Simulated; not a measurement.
**Geometry relaxation, with input and output: Fe2As (part 1 of 2)**

The run: geometry relaxation of Fe2As (6 atoms in the cell). Method and program: DFT PBE, scalar-relativistic, plane waves, PAW, spin-polarised.

The structure was made by swapping elements on the sites of another compound; it need not be a known phase. It belongs to a series of runs on one base structure; here: rutile type (P4_2/mnm, No. 136). Figures and captions count atoms from 1; the log counts them from 0 in places.

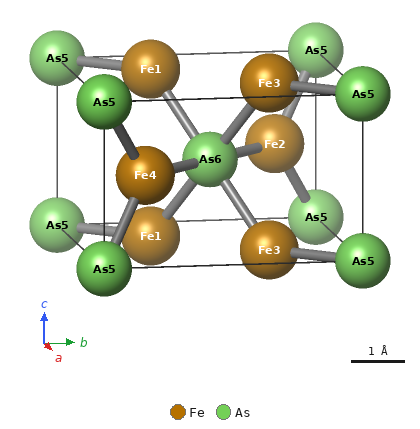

Fig. 1: The structure as given in the input (ball-and-stick view of the cell of the calculation, seen slightly off an axis; atoms are numbered from 1 in the order of the input). Near neighbours in the crystal (not all of them lie inside the picture): Fe has 3 As at 2.12 to 2.17 Å; As has 6 Fe at 2.12 to 2.17 Å.

### Key numbers

```csv
quantity,value
outcome,converged
space group (tolerance 0.01 Å),P4₂/mnm (136)
electrons treated,94
free energy,−27631.1112 eV
Fermi energy,12.660 eV
gap on the k-point mesh,none (metallic)
net moment of the cell,9.79 μB
integrated absolute moment,10.47 μB
pressure,−0.01 GPa
final volume,100.09 Å³
largest force (length of the vector) at the end,0.012 eV/Å
final cell,"a = 4.938 Å, b = 4.938 Å, c = 4.105 Å, α = 90.00°, β = 90.00°, γ = 90.00°"
hardware,"1 thread of Intel Xeon (Granite Rapids), 192 GiB of memory available, shared host"
wall time,2.1 min
peak memory,0.59 GiB
```

### Input file
```yaml
crystal:
  lattice:
    - [5.0120396453, 0.0, 0.0]
    - [0.0, 5.0120396453, 0.0]
    - [0.0, 0.0, 3.2282597541]
  atoms:
    - { symbol: Fe, position: [0.306, 0.306, 0.0], spin: 1.47 }
    - { symbol: Fe, position: [0.194, 0.806, 0.5], spin: 1.47 }
    - { symbol: Fe, position: [0.694, 0.694, 0.0], spin: 1.47 }
    - { symbol: Fe, position: [0.806, 0.194, 0.5], spin: 1.47 }
    - { symbol: As, position: [0.0, 0.0, 0.0] }
    - { symbol: As, position: [0.5, 0.5, 0.5] }
basis:
  ecutwfc: 420
kpoints:
  mp_grid: { grid: [4, 4, 6] }
hamiltonian:
  xc: pbe
scf:
  occupations: { method: gaussian, width: 0.1 }
  lower_state_search: "off"
output:
  forces: true
  stress: true
  eigenvalues: true
  populations: true
magnetization:
  spin_polarized: true
relax:
  adjacent_minimum: "off"
  f_tol: 0.04
  max_steps: 70
  cell: { stress_tol: 0.4 }
```

Launch command:
```bash
dft run input.yaml --threads 1 --pin off --max-ram 2560MiB --backend cpu --events-out ev --progress --plain --runs-dir out
```

### The program's output
```
Engine: dft, x86_64-unknown-linux-gnu
Pseudopotentials: kind: paw
Pseudopotential: Fe, paw, valence charge 16, recommended cutoff 420 eV (normal), Fe.paw
Pseudopotential: As, paw, valence charge 15, recommended cutoff 420 eV (normal), As.paw
Functional definition: PBE
  parameter kappa = 0.804
  parameter beta = 0.06672455060314922
  exchange = pbe_x(kappa = kappa, mu = beta*pi^2/3)
  correlation = pbe_c(beta = beta)
Crystal: 6 atoms, lattice volume = 81.096 Å³
Basis set: ecut = 420 eV, 1559 PW (Γ), exchange–correlation on 72×72×48 points (8 copies of the dense FFT grid, shifted against one another)
Bands: 60, of which v1, the nominal top of the filled ones, is band 47 counted from 1 (46 counted from 0)
Symmetry: 16 space group operations
Space group: P42/mnm (ITA 136), of the structure as read, at distance tolerance 4.3e-5 Å
Magnetic group: BNS 136.495 (UNI 1155), of the structure as read, at distance tolerance 4.3e-5 Å
k-points: 24 of 96
Non-local potential: Fe, projectors of the file, l = 0: 3, l = 1: 2, l = 2: 3, l = 3: 1
Non-local potential: As, projectors of the file, l = 0: 2, l = 1: 2, l = 2: 3, l = 3: 1
PAW form: soft (Blöchl's): semilocal exchange-correlation on the pseudo side does not see the compensation charge
PAW one-centre angular grid: Fe, 590 points (default); XC on 64 Gauss nodes
PAW one-centre angular grid: As, 590 points (default); XC on 64 Gauss nodes
Initial density: superposition of atomic densities (chi_scale 0.1, normalization cell)
Starting moments: Σ|m| = 5.88 μB on 4 of 6 sites
Initial wavefunctions: pseudopotential atomic-orbital guess
Functional: x = pbe(κ = 0.804, μ = 0.2195149727645171), c = pbe(β = 0.06672455060314922)
SCF iter   1: F=—  HF=-27629.400563 eV  |F-HF|=—  |Δ(HF+E_count)|=         —  Δρ=3.46e-2 (↑3.41e-2 ↓3.46e-2)  dr2=3.15e0  dr2_m=2.27e-1  M=5.117 μB ∫|m|=5.478 μB  β_m=1.00  ethr=3.10e-3  ⟨swp⟩=5.3  Hψ=9538  notcnv=0  defer=21
preconditioner: auto → Kerker (q_TF=auto, 2.796 Å⁻¹)  [metal: Δε(μ)=0.015 eV  Ē_g=7.549 eV  σ=0.100 eV  W_gap=0.08  n_scr=30 (ndim 8)  ℏωp=26.7 eV  f_vac=0.000  D(μ)=9.95/eV (n_scr^D=144)]
spin=Collinear: Kerker preconditioning applied to the charge; magnetization (m = ρ↑ − ρ↓) channel mixes plain (no charge-response kernel on spin).
SCF iter   2: F=—  HF=-27628.978515 eV  |F-HF|=—  |Δ(HF+E_count)|=   4.22e-1  Δρ=1.77e-2 (↑1.77e-2 ↓1.76e-2)  dr2=8.99e-1  dr2_m=2.46e-2  M=5.202 μB ∫|m|=5.748 μB  β_m=1.00  ethr=3.10e-3  ⟨swp⟩=2.3  Hψ=4100  notcnv=0  defer=247
SCF iter   3: F=—  HF=-27628.841213 eV  |F-HF|=—  |Δ(HF+E_count)|=   1.37e-1  Δρ=1.24e-2 (↑1.24e-2 ↓1.23e-2)  dr2=5.20e-1  dr2_m=4.13e-3  M=5.269 μB ∫|m|=5.857 μB  β_m=1.00  ethr=9.57e-4  ⟨swp⟩=1.8  Hψ=2851  notcnv=0  defer=247
SCF iter   4: F=—  HF=-27628.697254 eV  |F-HF|=—  |Δ(HF+E_count)|=   1.44e-1  Δρ=4.08e-3 (↑3.79e-3 ↓4.08e-3)  dr2=2.49e-2  dr2_m=3.02e-3  M=5.318 μB ∫|m|=5.940 μB  β_m=1.00  ethr=5.53e-4  ⟨swp⟩=2.1  Hψ=4016  notcnv=0  defer=247
SCF iter   5: F=—  HF=-27628.712775 eV  |F-HF|=—  |Δ(HF+E_count)|=   1.55e-2  Δρ=2.90e-3 (↑2.90e-3 ↓2.69e-3)  dr2=1.65e-2  dr2_m=4.09e-4  M=5.332 μB ∫|m|=5.968 μB  β_m=1.00  ethr=2.65e-5  ⟨swp⟩=2.0  Hψ=3721  notcnv=0  defer=239
SCF iter   6: F=—  HF=-27628.725396 eV  |F-HF|=—  |Δ(HF+E_count)|=   1.26e-2  Δρ=1.14e-3 (↑1.09e-3 ↓1.14e-3)  dr2=1.32e-3  dr2_m=1.31e-4  M=5.337 μB ∫|m|=5.982 μB  β_m=0.30  ethr=1.75e-5  ⟨swp⟩=2.0  Hψ=5131  notcnv=0  defer=239
Mixer restart at iter 6: flushing history
spin-set hold released at iteration 6 (site moments contracting): the magnetisation degrees of freedom join the quasi-Newton model from the next iteration; the mixer history was flushed
SCF iter   7: F=—  HF=-27628.731196 eV  |F-HF|=—  |Δ(HF+E_count)|=   5.80e-3  Δρ=1.01e-3 (↑8.14e-4 ↓1.01e-3)  dr2=6.08e-4  dr2_m=2.38e-4  M=5.344 μB ∫|m|=5.992 μB  β_m=0.60  ethr=1.40e-6  ⟨swp⟩=2.4  Hψ=4682  notcnv=0  defer=239
SCF iter   8: F=—  HF=-27628.739598 eV  |F-HF|=—  |Δ(HF+E_count)|=   8.40e-3  Δρ=6.81e-4 (↑5.96e-4 ↓6.81e-4)  dr2=1.11e-4  dr2_m=2.55e-4  M=5.357 μB ∫|m|=6.016 μB  β_m=0.67  ethr=6.47e-7  ⟨swp⟩=2.0  Hψ=4926  notcnv=0  defer=239
SCF iter   9: F=—  HF=-27628.740053 eV  |F-HF|=—  |Δ(HF+E_count)|=   4.55e-4  Δρ=5.20e-4 (↑1.57e-4 ↓5.20e-4)  dr2=7.66e-5  dr2_m=7.20e-5  M=5.360 μB ∫|m|=6.024 μB  β_m=0.83  ethr=1.19e-7  ⟨swp⟩=2.0  Hψ=4961  notcnv=0  defer=239
SCF iter  10: F=—  HF=-27628.740202 eV  |F-HF|=—  |Δ(HF+E_count)|=   1.48e-4  Δρ=3.86e-4 (↑3.86e-4 ↓3.19e-4)  dr2=2.24e-4  dr2_m=1.34e-5  M=5.361 μB ∫|m|=6.027 μB  β_m=0.83  ethr=8.15e-8  ⟨swp⟩=2.1  Hψ=4888  notcnv=0  defer=239
SCF iter  11: F=—  HF=-27628.740179 eV  |F-HF|=—  |Δ(HF+E_count)|=   2.30e-5  Δρ=1.19e-4 (↑3.82e-5 ↓1.19e-4)  dr2=3.55e-6  dr2_m=3.46e-6  M=5.362 μB ∫|m|=6.028 μB  β_m=0.92  ethr=8.15e-8  ⟨swp⟩=2.0  Hψ=4732  notcnv=0  defer=239
SCF iter  12: F=—  HF=-27628.740186 eV  |F-HF|=—  |Δ(HF+E_count)|=   7.04e-6  Δρ=1.67e-5 (↑1.50e-5 ↓1.67e-5)  dr2=1.34e-7  dr2_m=8.57e-8  M=5.362 μB ∫|m|=6.029 μB  β_m=0.86  ethr=3.78e-9  ⟨swp⟩=2.0  Hψ=4934  notcnv=0  defer=239
iter 13 did not close the SCF: its close was put off until two iterations running show no level that it waits for move by more than its bar (scf_convergence_deferred on its scf_iter line)
SCF iter  13: F=-27628.740186 eV  HF=-27628.740186 eV  |F-HF|=2.45e-9  |Δ(HF+E_count)|=   2.76e-8  Δρ=7.47e-6 (↑4.49e-6 ↓7.47e-6)  dr2=2.92e-8  dr2_m=1.88e-8  M=5.362 μB ∫|m|=6.029 μB  β_m=0.93  ethr=1.06e-10  ⟨swp⟩=9.8  Hψ=12782  notcnv=0
iter 14 did not close the SCF: its close was put off until two iterations running show no level that it waits for move by more than its bar (scf_convergence_deferred on its scf_iter line)
SCF iter  14: F=-27628.740186 eV  HF=-27628.740186 eV  |F-HF|=2.87e-9  |Δ(HF+E_count)|=   2.08e-8  Δρ=2.06e-6 (↑1.29e-6 ↓2.06e-6)  dr2=6.16e-9  dr2_m=6.17e-10  M=5.362 μB ∫|m|=6.029 μB  β_m=0.97  ethr=3.10e-11  ⟨swp⟩=2.1  Hψ=8491  notcnv=0
SCF iter  15: F=-27628.740186 eV  HF=-27628.740186 eV  |F-HF|=2.44e-10  |Δ(HF+E_count)|=  1.31e-10  Δρ=5.73e-7 (↑3.87e-7 ↓5.73e-7)  dr2=7.65e-10  dr2_m=3.20e-11  M=5.362 μB ∫|m|=6.029 μB  ethr=6.56e-12  ⟨swp⟩=1.9  Hψ=6826  notcnv=0
SCF 1 converged in 15 iterations: F = -27628.740186 eV  dr2 = 7.65e-10
  greatest PAW one-centre occupation: 1.003 electrons in one spin orbital (limit 2), on the Fe atom at site 3 (counted from 0), in its partial waves of l = 1
relax step   1: F+E_penalty+E_count = -27628.74018566 eV  Δ(F+E_penalty+E_count) = +0.000e0 eV  max|allowed force component| = 6.766e-1 eV/Å  Δτ_max = 0.0000 Å  P = +31.241 GPa  Ω = 81.096 Å³  (15 SCF iters, dr2 threshold 1.00e-7 eV, accepted)
Crystal: 6 atoms, lattice volume = 88.503 Å³
Basis set: ecut = 420 eV, 1715 PW (Γ), exchange–correlation on 72×72×48 points (8 copies of the dense FFT grid, shifted against one another)
Initial density: handed on by an earlier stage of this run
Starting moments: Σ|m| = 5.88 μB on 4 of 6 sites; this step starts from the density that it was given
Initial wavefunctions: those handed on with the density
iter 1 solved again at ethr=3.99e-5 eV; its pass at ethr=3.10e-3 eV (dr2=3.75e-2 eV) is discarded
SCF iter   1: F=—  HF=-27629.856823 eV  |F-HF|=—  |Δ(HF+E_count)|=         —  Δρ=7.39e-3 (↑7.39e-3 ↓3.88e-3)  dr2=4.03e-2  dr2_m=1.63e-2  M=5.526 μB ∫|m|=6.308 μB  β_m=0.30  ethr=3.99e-5  ⟨swp⟩=2.0  Hψ=15254  notcnv=0
preconditioner: auto → Kerker (q_TF=auto, 2.756 Å⁻¹)  [metal: Δε(μ)=0.004 eV  Ē_g=6.895 eV  σ=0.100 eV  W_gap=0.02  n_scr=38 (ndim 8)  ℏωp=25.6 eV  f_vac=0.000  D(μ)=11.49/eV (n_scr^D=176)]
spin=Collinear: Kerker preconditioning applied to the charge; magnetization (m = ρ↑ − ρ↓) channel mixes plain (no charge-response kernel on spin).
SCF iter   2: F=—  HF=-27629.854462 eV  |F-HF|=—  |Δ(HF+E_count)|=   2.36e-3  Δρ=4.67e-3 (↑4.67e-3 ↓4.50e-3)  dr2=1.41e-2  dr2_m=1.41e-2  M=5.578 μB ∫|m|=6.354 μB  β_m=0.59  ethr=3.99e-5  ⟨swp⟩=2.1  Hψ=3696  notcnv=0
SCF iter   3: F=—  HF=-27629.857878 eV  |F-HF|=—  |Δ(HF+E_count)|=   3.42e-3  Δρ=4.34e-3 (↑4.34e-3 ↓3.20e-3)  dr2=6.35e-3  dr2_m=1.01e-2  M=5.673 μB ∫|m|=6.445 μB  β_m=0.30  ethr=1.50e-5  ⟨swp⟩=2.0  Hψ=3897  notcnv=0
SCF iter   4: F=—  HF=-27629.860809 eV  |F-HF|=—  |Δ(HF+E_count)|=   2.93e-3  Δρ=3.71e-3 (↑2.82e-3 ↓3.71e-3)  dr2=2.30e-3  dr2_m=8.34e-3  M=5.794 μB ∫|m|=6.560 μB  β_m=0.51  ethr=6.75e-6  ⟨swp⟩=2.2  Hψ=4352  notcnv=0
SCF iter   5: F=—  HF=-27629.866601 eV  |F-HF|=—  |Δ(HF+E_count)|=   5.79e-3  Δρ=2.76e-3 (↑2.76e-3 ↓2.24e-3)  dr2=3.95e-4  dr2_m=4.86e-3  M=6.013 μB ∫|m|=6.777 μB  β_m=0.81  ethr=2.44e-6  ⟨swp⟩=2.0  Hψ=4756  notcnv=0
SCF iter   6: F=—  HF=-27629.870473 eV  |F-HF|=—  |Δ(HF+E_count)|=   3.87e-3  Δρ=1.39e-3 (↑7.45e-4 ↓1.39e-3)  dr2=2.82e-3  dr2_m=2.80e-4  M=6.228 μB ∫|m|=7.016 μB  β_m=0.83  ethr=4.20e-7  ⟨swp⟩=3.2  Hψ=6018  notcnv=0
SCF iter   7: F=—  HF=-27629.869844 eV  |F-HF|=—  |Δ(HF+E_count)|=   6.29e-4  Δρ=7.95e-4 (↑7.21e-4 ↓7.95e-4)  dr2=4.17e-5  dr2_m=4.38e-4  M=6.182 μB ∫|m|=6.963 μB  β_m=0.89  ethr=4.20e-7  ⟨swp⟩=2.1  Hψ=4868  notcnv=0
SCF iter   8: F=—  HF=-27629.870039 eV  |F-HF|=—  |Δ(HF+E_count)|=   1.94e-4  Δρ=4.19e-4 (↑1.18e-4 ↓4.19e-4)  dr2=8.44e-5  dr2_m=5.15e-5  M=6.207 μB ∫|m|=6.992 μB  β_m=0.94  ethr=4.44e-8  ⟨swp⟩=2.1  Hψ=4833  notcnv=0
SCF iter   9: F=—  HF=-27629.870047 eV  |F-HF|=—  |Δ(HF+E_count)|=   8.61e-6  Δρ=1.47e-4 (↑1.47e-4 ↓9.46e-5)  dr2=6.84e-6  dr2_m=1.02e-5  M=6.220 μB ∫|m|=7.010 μB  β_m=0.95  ethr=4.44e-8  ⟨swp⟩=2.0  Hψ=4348  notcnv=0
SCF iter  10: F=—  HF=-27629.870045 eV  |F-HF|=—  |Δ(HF+E_count)|=   2.30e-6  Δρ=1.27e-4 (↑1.24e-4 ↓1.27e-4)  dr2=4.39e-7  dr2_m=1.25e-5  M=6.211 μB ∫|m|=6.999 μB  β_m=0.88  ethr=6.38e-10  ⟨swp⟩=4.7  Hψ=14275  notcnv=0
SCF iter  11: F=—  HF=-27629.870050 eV  |F-HF|=—  |Δ(HF+E_count)|=   4.46e-6  Δρ=6.33e-5 (↑6.33e-5 ↓4.75e-5)  dr2=2.35e-7  dr2_m=2.44e-6  M=6.214 μB ∫|m|=7.002 μB  β_m=0.94  ethr=4.67e-10  ⟨swp⟩=5.1  Hψ=11207  notcnv=0
SCF iter  12: F=-27629.870051 eV  HF=-27629.870051 eV  |F-HF|=1.37e-8  |Δ(HF+E_count)|=   1.05e-6  Δρ=1.13e-5 (↑5.40e-6 ↓1.13e-5)  dr2=3.74e-8  dr2_m=5.18e-8  M=6.216 μB ∫|m|=7.004 μB  ethr=2.50e-10  ⟨swp⟩=4.5  Hψ=9878  notcnv=0
SCF 2 converged in 12 iterations: F = -27629.870051 eV  dr2 = 3.74e-8
  greatest PAW one-centre occupation: 1.003 electrons in one spin orbital (limit 2), on the Fe atom at site 2 (counted from 0), in its partial waves of l = 1
relax step   2: F+E_penalty+E_count = -27629.87005060 eV  Δ(F+E_penalty+E_count) = -1.130e0 eV  max|allowed force component| = 1.109e-1 eV/Å  Δτ_max = 0.0047 Å  P = +13.264 GPa  Ω = 88.503 Å³  energy of the carried Pulay correction = -3.810e-3 eV  (12 SCF iters, dr2 threshold 6.00e-7 eV, accepted)
[... from here on the SCF iterations and repeated set-up lines of each step are left out, up to the last step ...]
SCF 3 converged in 9 iterations: F = -27630.293275 eV  dr2 = 2.04e-7
relax step   3: F+E_penalty+E_count = -27630.29327470 eV  Δ(F+E_penalty+E_count) = -4.232e-1 eV  max|allowed force component| = 7.410e-2 eV/Å  Δτ_max = 0.0239 Å  P = +3.441 GPa  Ω = 93.597 Å³  energy of the carried Pulay correction = -6.243e-3 eV  (9 SCF iters, dr2 threshold 6.00e-7 eV, accepted)
SCF 4 converged in 13 iterations: F = -27630.544816 eV  dr2 = 2.16e-9
relax step   4: F+E_penalty+E_count = -27630.54481617 eV  Δ(F+E_penalty+E_count) = -2.515e-1 eV  max|allowed force component| = 2.121e-1 eV/Å  Δτ_max = 0.0404 Å  P = +3.671 GPa  Ω = 95.346 Å³  energy of the carried Pulay correction = -7.047e-3 eV  (13 SCF iters, dr2 threshold 6.00e-7 eV, accepted)
SCF 5 converged in 9 iterations: F = -27630.697191 eV  dr2 = 5.90e-8
relax step   5: F+E_penalty+E_count = -27630.69719127 eV  Δ(F+E_penalty+E_count) = -1.524e-1 eV  max|allowed force component| = 1.163e-1 eV/Å  Δτ_max = 0.0445 Å  P = -0.942 GPa  Ω = 97.300 Å³  energy of the carried Pulay correction = -7.926e-3 eV  (9 SCF iters, dr2 threshold 6.00e-7 eV, accepted)
SCF 6 converged in 6 iterations: F = -27630.702399 eV  dr2 = 2.11e-7
relax step   6: F+E_penalty+E_count = -27630.70239948 eV  Δ(F+E_penalty+E_count) = -5.208e-3 eV  max|allowed force component| = 4.461e-2 eV/Å  Δτ_max = 0.0089 Å  P = -0.553 GPa  Ω = 96.915 Å³  energy of the carried Pulay correction = -7.755e-3 eV  (6 SCF iters, dr2 threshold 6.00e-7 eV, accepted)
SCF 7 converged in 6 iterations: F = -27630.703543 eV  dr2 = 2.62e-7
relax step   7: F+E_penalty+E_count = -27630.70354326 eV  Δ(F+E_penalty+E_count) = -1.144e-3 eV  max|allowed force component| = 1.561e-3 eV/Å  Δτ_max = 0.0032 Å  P = +0.073 GPa  Ω = 96.536 Å³  energy of the carried Pulay correction = -7.585e-3 eV  (6 SCF iters, dr2 threshold 6.00e-7 eV, accepted)
SCF 8 converged in 9 iterations: F = -27630.928008 eV  dr2 = 3.87e-10
relax step   8: F+E_penalty+E_count = -27630.92800833 eV  Δ(F+E_penalty+E_count) = -2.245e-1 eV  max|allowed force component| = 6.069e-3 eV/Å  Δτ_max = 0.0000 Å  P = +3.487 GPa  Ω = 96.536 Å³  stress off target by 8.49e0 GPa  SCF on the basis re-selected at this cell (its energy is not comparable with the rows above)  (9 SCF iters)
SCF 9 converged in 9 iterations: F = -27631.036246 eV  dr2 = 2.09e-7
relax step   9: F+E_penalty+E_count = -27631.03624602 eV  Δ(F+E_penalty+E_count) = -1.082e-1 eV  max|allowed force component| = 1.968e-2 eV/Å  Δτ_max = 0.0216 Å  P = +2.670 GPa  Ω = 97.899 Å³  energy of the carried Pulay correction = -4.976e-4 eV  (9 SCF iters, dr2 threshold 6.00e-7 eV, accepted)
SCF 10 converged in 8 iterations: F = -27631.103984 eV  dr2 = 3.91e-7
relax step  10: F+E_penalty+E_count = -27631.10398391 eV  Δ(F+E_penalty+E_count) = -6.774e-2 eV  max|allowed force component| = 8.955e-2 eV/Å  Δτ_max = 0.0323 Å  P = -0.421 GPa  Ω = 100.503 Å³  energy of the carried Pulay correction = -1.801e-3 eV  (8 SCF iters, dr2 threshold 6.00e-7 eV, accepted)
SCF 11 converged in 7 iterations: F = -27631.107706 eV  dr2 = 4.32e-7
relax step  11: F+E_penalty+E_count = -27631.10770564 eV  Δ(F+E_penalty+E_count) = -3.722e-3 eV  max|allowed force component| = 7.568e-3 eV/Å  Δτ_max = 0.0110 Å  P = -0.058 GPa  Ω = 100.088 Å³  energy of the carried Pulay correction = -1.558e-3 eV  (7 SCF iters, dr2 threshold 6.00e-7 eV, accepted)
Basis set: ecut = 420 eV, 1945 PW (Γ), exchange–correlation on 72×72×60 points (8 copies of the dense FFT grid, shifted against one another)
iter 1 solved again at ethr=1.45e-7 eV; its pass at ethr=3.10e-3 eV (dr2=1.36e-4 eV) is discarded
SCF iter   1: F=—  HF=-27631.105150 eV  |F-HF|=—  |Δ(HF+E_count)|=         —  Δρ=6.21e-4 (↑6.21e-4 ↓4.22e-4)  dr2=3.06e-5  dr2_m=1.91e-5  M=9.786 μB ∫|m|=10.467 μB  β_m=0.30  ethr=1.45e-7  ⟨swp⟩=3.0  Hψ=17137  notcnv=0
preconditioner: auto → Kerker (q_TF=auto, 2.700 Å⁻¹)  [metal: Δε(μ)=0.011 eV  Ē_g=6.434 eV  σ=0.100 eV  W_gap=0.06  n_scr=30 (ndim 8)  ℏωp=24.1 eV  f_vac=0.000  D(μ)=5.55/eV (n_scr^D=48)]
spin=Collinear: Kerker preconditioning applied to the charge; magnetization (m = ρ↑ − ρ↓) channel mixes plain (no charge-response kernel on spin).
SCF iter   2: F=—  HF=-27631.108168 eV  |F-HF|=—  |Δ(HF+E_count)|=   3.02e-3  Δρ=4.42e-4 (↑4.42e-4 ↓3.05e-4)  dr2=2.50e-5  dr2_m=9.37e-6  M=9.787 μB ∫|m|=10.467 μB  β_m=0.65  ethr=3.26e-8  ⟨swp⟩=1.9  Hψ=3232  notcnv=0
SCF iter   3: F=—  HF=-27631.111038 eV  |F-HF|=—  |Δ(HF+E_count)|=   2.87e-3  Δρ=1.09e-4 (↑1.09e-4 ↓9.92e-5)  dr2=1.96e-5  dr2_m=3.45e-7  M=9.786 μB ∫|m|=10.466 μB  β_m=0.53  ethr=2.66e-8  ⟨swp⟩=2.0  Hψ=3809  notcnv=0
SCF iter   4: F=—  HF=-27631.111116 eV  |F-HF|=—  |Δ(HF+E_count)|=   7.82e-5  Δρ=1.18e-5 (↑8.12e-6 ↓1.18e-5)  dr2=2.04e-7  dr2_m=1.35e-8  M=9.787 μB ∫|m|=10.467 μB  β_m=0.75  ethr=2.08e-8  ⟨swp⟩=2.0  Hψ=3668  notcnv=0
SCF iter   5: F=—  HF=-27631.111197 eV  |F-HF|=—  |Δ(HF+E_count)|=   8.13e-5  Δρ=5.54e-6 (↑3.87e-6 ↓5.54e-6)  dr2=4.63e-8  dr2_m=4.60e-9  M=9.787 μB ∫|m|=10.467 μB  β_m=0.87  ethr=2.17e-10  ⟨swp⟩=2.0  Hψ=4693  notcnv=0
SCF iter   6: F=—  HF=-27631.111197 eV  |F-HF|=—  |Δ(HF+E_count)|=   1.32e-7  Δρ=1.14e-6 (↑9.82e-7 ↓1.14e-6)  dr2=2.61e-9  dr2_m=2.24e-10  M=9.787 μB ∫|m|=10.467 μB  β_m=0.83  ethr=4.09e-12  ⟨swp⟩=3.0  Hψ=11046  notcnv=0
SCF iter   7: F=-27631.111197 eV  HF=-27631.111197 eV  |F-HF|=1.76e-9  |Δ(HF+E_count)|=   5.54e-9  Δρ=1.04e-6 (↑1.04e-6 ↓6.85e-7)  dr2=2.57e-9  dr2_m=6.26e-11  M=9.787 μB ∫|m|=10.467 μB  ethr=2.78e-12  ⟨swp⟩=4.0  Hψ=8872  notcnv=0
SCF 12 converged in 7 iterations: F = -27631.111197 eV  dr2 = 2.57e-9
relax step  12: F+E_penalty+E_count = -27631.11119731 eV  Δ(F+E_penalty+E_count) = -3.492e-3 eV  max|allowed force component| = 8.143e-3 eV/Å  Δτ_max = 0.0000 Å  P = -0.013 GPa  Ω = 100.088 Å³  stress off target by 2.46e-1 GPa  SCF on the basis re-selected at this cell (its energy is not comparable with the rows above)  (7 SCF iters)
```

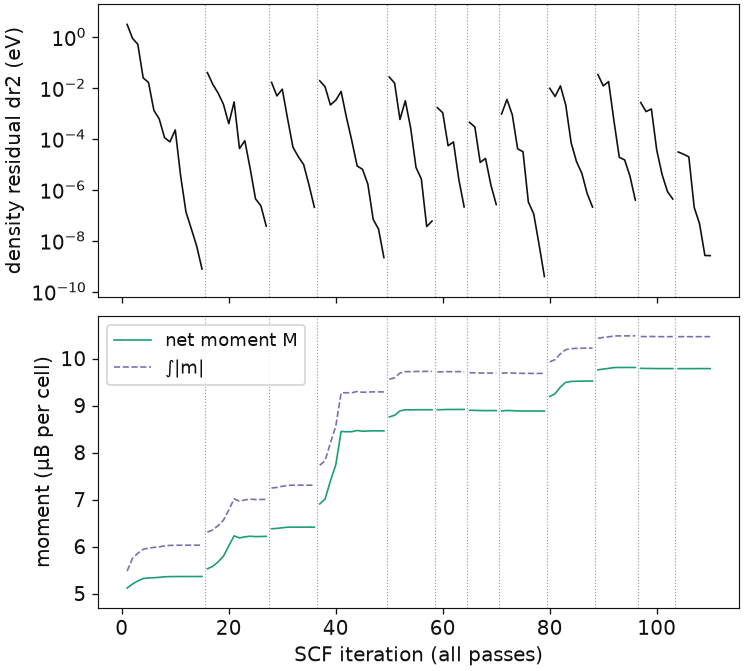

Fig. 2: Convergence of the self-consistent field: density residual dr2 and magnetic moment against the SCF iteration. The dotted lines part the SCF passes of the relaxation: geometry steps, rejected trials and re-solves on a re-selected basis. The 12 passes take 6 to 15 iterations each, 110 in all. The net moment goes from 5.1 to 9.8 μB per cell.
